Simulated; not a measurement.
# Work function of Cu(100) under Li

PBE in the unnamed code; the work function is that of the covered face.

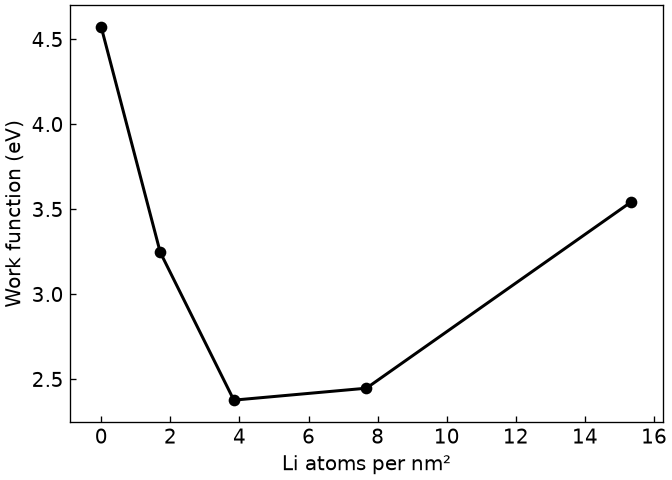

The clean face has 4.57 eV. With Li the work function falls to 2.38 eV at 3.8 per nm², and then rises again to 3.54 eV. The change per atom is largest for the thinnest layers; as the atoms come closer their dipoles weaken each other. Li was placed in hollows in every run. Whether layers this dense form on the real surface, or with other sites, isn't tested.

| Li per nm² | work function (eV) |
| --- | --- |
| 0.00 | 4.57 |
| 1.71 | 3.25 |
| 3.84 | 2.38 |
| 7.67 | 2.45 |
| 15.35 | 3.54 |

Unless a measurement is named, the values are calculated.

Wall times in the study that this comes from, which may hold more runs than are used here (unnamed code, PBE, cutoff 420 eV), all on 4 threads of Arm Neoverse V2, shared host:

| run | formula | atoms | k-mesh | wall time |
| --- | --- | --- | --- | --- |
| relaxation of atoms | Cu | 4 | 12×12×1 | 15 s |
| relaxation of atoms | LiCu36 | 37 | 4×4×1 | 9.6 min |
| relaxation of atoms and DOS | LiCu16 | 17 | 6×6×1 | 2.4 min |
| relaxation of atoms and DOS | LiCu8 | 18 | 6×6×1 | 2.4 min |
| relaxation of atoms | LiCu4 | 5 | 12×12×1 | 24 s |
